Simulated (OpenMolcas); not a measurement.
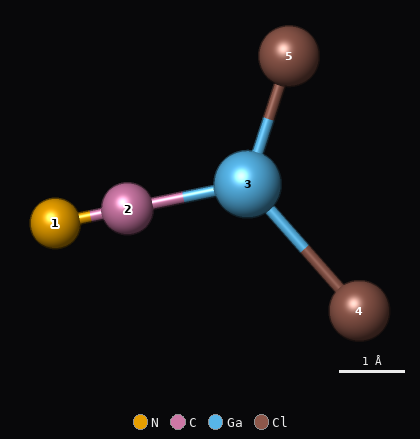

The input geometry (ball-and-stick view, seen on its broad side; atoms are numbered from 1 in the order of the input). Sticks mark near contacts. Bond lengths as drawn: Cl–Ga 2.11 to 2.63 Å, C–Ga 1.92 Å and C–N 1.15 Å.

## Run report: CCl2GaN, single-point calculation (part 1 of 2)

CCl2GaN, computed with MC-PDFT (tBLYP)/ANO-S-VDZ (OpenMolcas 26.06).

A bond length was changed on purpose from its optimised value.

## The input
```
>>> EXPORT MOLCAS_PRINT=2

&GATEWAY
 Coord
 5
 angstrom
 N        1.293639      -1.114367       2.210886
 C        0.877539      -0.511267       1.322086
 Ga       0.184639       0.492433      -0.158814
 Cl      -1.735500      -0.526200      -1.643200
 Cl       0.965739       2.400733      -0.584914
 Basis
 ANO-S-VDZ
 Group
 NoSym
 RICD

&SEWARD

&RASSCF
 FileOrb
 $CurrDir/step2.RasOrb
 Spin
 1
 Nactel
 4 0 0
 Inactive
 37
 Ras2
 5
 OrbListing
 Nothing

&MCPDFT
 KSDFT
 T:BLYP
```

Run as:
```bash
export MOLCAS_MEM=1860
pymolcas step3.inp > step3.log
```

## What the program printed
```
--- Start Module: gateway ---

                                              &GATEWAY

                       available to each process: 1.9 GB of memory, 1 thread

++    Symmetry information:
      ---------------------

                    Character Table for C1

                             E
                    a        1  x, y, xy, Rz, z, xz, Ry, yz, Rx, I
--

++    Basis set information:
      ----------------------

      Basis set label: N.ANO-S...3S2P.

      Electronic valence basis set:
      ------------------
      Associated Effective Charge   7.000000 au
      Associated Actual Charge      7.000000 au
      Nuclear Model: Point charge

      Shell  nPrim  nBasis  Cartesian Spherical Contaminant
         s      10       3        X
         p       6       2        X

      Basis set label: C.ANO-S...3S2P.

      Electronic valence basis set:
      ------------------
      Associated Effective Charge   6.000000 au
      Associated Actual Charge      6.000000 au
      Nuclear Model: Point charge

      Shell  nPrim  nBasis  Cartesian Spherical Contaminant
         s      10       3        X
         p       6       2        X

      Basis set label: GA.ANO-S...5S4P1D.

      Electronic valence basis set:
      ------------------
      Associated Effective Charge  31.000000 au
      Associated Actual Charge     31.000000 au
      Nuclear Model: Point charge

      Shell  nPrim  nBasis  Cartesian Spherical Contaminant
         s      17       5        X
         p      15       4        X
         d       9       1                 X

      Basis set label: CL.ANO-S...4S3P.

      Electronic valence basis set:
      ------------------
      Associated Effective Charge  17.000000 au
      Associated Actual Charge     17.000000 au
      Nuclear Model: Point charge

      Shell  nPrim  nBasis  Cartesian Spherical Contaminant
         s      13       4        X
         p      10       3        X
--

++    Molecular structure info:
      -------------------------

                    ************************************************
                    **** Cartesian Coordinates / bohr, angstrom ****
                    ************************************************

     Center  Label                x              y              z                     x              y              z
        1      N1               2.444623      -2.105848       4.177969              1.293639      -1.114367       2.210886
        2      C2               1.658308      -0.966155       2.498380              0.877539      -0.511267       1.322086
        3      GA3              0.348917       0.930564      -0.300115              0.184639       0.492433      -0.158814
        4      CL4             -3.279620      -0.994374      -3.105198             -1.735500      -0.526200      -1.643200
        5      CL5              1.824982       4.536728      -1.105327              0.965739       2.400733      -0.584914

                    ***************************************
                    *    InterNuclear Distances / bohr    *
                    ***************************************

               1 N1            2 C2            3 GA3           4 CL4           5 CL5
    1 N1       0.000000
    2 C2       2.176743        0.000000
    3 GA3      5.802156        3.625413        0.000000
    4 CL4      9.329890        7.468870        4.973948        0.000000
    5 CL5      8.510053        6.579985        3.978889        7.787781        0.000000

                    *******************************************
                    *    InterNuclear Distances / angstrom    *
                    *******************************************

               1 N1            2 C2            3 GA3           4 CL4           5 CL5
    1 N1       0.000000
    2 C2       1.151883        0.000000
    3 GA3      3.070369        1.918486        0.000000
    4 CL4      4.937165        3.952356        2.632100        0.000000
    5 CL5      4.503326        3.481978        2.105537        4.121116        0.000000
--

            Nuclear Potential Energy            439.40618647 au

--- Stop Module: gateway /rc=_RC_ALL_IS_WELL_ ---
--- Module gateway spent 2 seconds ---

--- Start Module: seward ---

                                              &SEWARD

                       available to each process: 1.9 GB of memory, 1 thread

               SEWARD will generate:
                  Multipole Moment integrals up to order  2
                  Kinetic Energy integrals
                  Nuclear Attraction integrals (point charge)
                  One-Electron Hamiltonian integrals
                  Velocity integrals
                  Orbital angular momentum around (  0.1657   0.8912  -0.4818 )
                  Velocity quadrupole around (  0.1657   0.8912  -0.4818 )
                  RI decomposed two-electron repulsion integrals stored Cholesky style
                   - acCD auxiliary basis
                   - CD Threshold:   1.00E-04

                   Integrals are discarded if absolute value <: 1.00E-14
                   Integral cutoff threshold is set to       <: 1.00E-16

            Nuclear Potential Energy            439.40618647 au

      Basis set specifications :
      Symmetry species         a
      Basis functions           66

--- Stop Module: seward /rc=_RC_ALL_IS_WELL_ ---
--- Module seward spent 2 seconds ---

--- Start Module: rasscf ---

                                              &RASSCF

                       available to each process: 1.9 GB of memory, 1 thread

      Header of the ONEINT file:
      --------------------------

      OrdInt status: non-squared

      Cartesian coordinates in angstrom:
      -----------------------------------------------------
      No.  Label        X            Y            Z
      -----------------------------------------------------
       1   N1         1.29363900  -1.11436700   2.21088600
       2   C2         0.87753900  -0.51126700   1.32208600
       3   GA3        0.18463900   0.49243300  -0.15881400
       4   CL4       -1.73550000  -0.52620000  -1.64320000
       5   CL5        0.96573900   2.40073300  -0.58491400
      -----------------------------------------------------
      Nuclear repulsion energy =  439.40618647

++    Wave function specifications:
      -----------------------------

      Number of closed shell electrons          74
      Number of electrons in active shells       4
      Max number of holes in RAS1 space          0
      Max nr of electrons in RAS3 space          0
      Number of inactive orbitals               37
      Number of active orbitals                  5
      Number of secondary orbitals              24
      Spin quantum number                      0.0
      State symmetry                             1
--

++    Orbital specifications:
      -----------------------

      Symmetry species                           1
                                                 a
      Frozen orbitals                            0
      Inactive orbitals                         37
      Active orbitals                            5
      RAS1 orbitals                              0
      RAS2 orbitals                              5
      RAS3 orbitals                              0
      Secondary orbitals                        24
      Deleted orbitals                           0
      Number of basis functions                 66
--

++    CI expansion specifications:
      ----------------------------

      Number of CSFs                            50
      Number of spin combinations               55
      Number of determinants                   100
      Number of root(s) required                 1
      Root chosen for geometry opt.              1
      CI root used                               1

      highest root included in the CI            1
      max. size of the explicit Hamiltonian     50
--

++    Optimization specifications:
      ----------------------------

      RASSCF algorithm: LK RI/DF
      Maximum number of macro iterations       200
      Maximum number of SX iterations          100
      Threshold for RASSCF energy            1.000E-08
      Threshold for max MO rotation          1.000E-01
      Threshold for max BLB element          1.000E-04
      Level shift parameter                  5.000E-01
      Make Quasi-Newton update
--

      The MO-coefficients are taken from the file:
      step2.RasOrb
      Title: RASSCF average (pseudo-natural) orbitals

      Total molecular charge    0.00

      ************************************************************************************************************************
      *                                            Wave function control section                                             *
      ************************************************************************************************************************

                                         RASSCF iterations: Energy and convergence statistics
                                         ----------------------------------------------------

          iter iter root      energy       change     param      element    value   shift minimum  type update hh:mm:ss
 Nr of preliminary CI iterations:   1
      Total energies have been shifted. Add                -2000.00 au
        1   1   16    1  -934.61461133    0.00E+00   9.80E-02   39  63 1 -7.17E-02*  0.00   0.00    SX    NO    0:00:00
        2   1   15    1  -934.62484882   -1.02E-02* -3.69E-02   39  63 1 -1.37E-02*  0.00   0.00    SX    NO    0:00:00
        3   1   14    1  -934.62570225   -8.53E-04* -2.77E-02   38  50 1 -5.25E-03*  0.00   0.00    SX    NO    0:00:00
        4   1   12    1  -934.62587125   -1.69E-04* -1.87E-02   38  50 1 -3.01E-03*  0.00   0.00    SX    NO    0:00:00
        5   1   12    1  -934.62592454   -5.33E-05* -2.95E-02   38  50 1 -1.80E-03*  0.00   1.41    QN   YES    0:00:00
        6   1   11    1  -934.62595941   -3.49E-05* -4.36E-03   39  46 1 -4.52E-04*  0.00   1.00    QN   YES    0:00:00
        7   1   10    1  -934.62596152   -2.11E-06*  4.51E-03   29  63 1  2.70E-04*  0.00   1.68    QN   YES    0:00:00
        8   1   10    1  -934.62596228   -7.59E-07* -3.57E-04   27  65 1 -1.10E-04*  0.00   0.94    QN   YES    0:00:00
        9   1    9    1  -934.62596234   -6.27E-08* -7.25E-04   29  63 1  6.96E-05   0.00   1.58    QN   YES    0:00:00
       10   1    8    1  -934.62596237   -3.14E-08* -2.95E-04   27  65 1  4.23E-05   0.00   1.14    QN   YES    0:00:00
       11   1    8    1  -934.62596238   -1.11E-08* -3.78E-04   27  65 1  1.83E-05   0.00   2.50    QN   YES    0:00:00
       12   1    7    1  -934.62596239   -3.79E-09  -5.66E-04   35  60 1 -7.81E-06   0.00   2.50    LS   YES    0:00:00
      Convergence after 12 iterations
       13   1    7    1  -934.62596238    8.90E-09  -5.66E-04   27  65 1 -4.04E-05   0.00   2.50    LS   YES    0:00:00
```

Time and hardware: the OpenMolcas run behind this (5 atoms in its input) took 8.1 s (wall time) on one thread of Intel Xeon Platinum 8259CL (Skylake/Cascade Lake). The host was shared, so the time is rough.
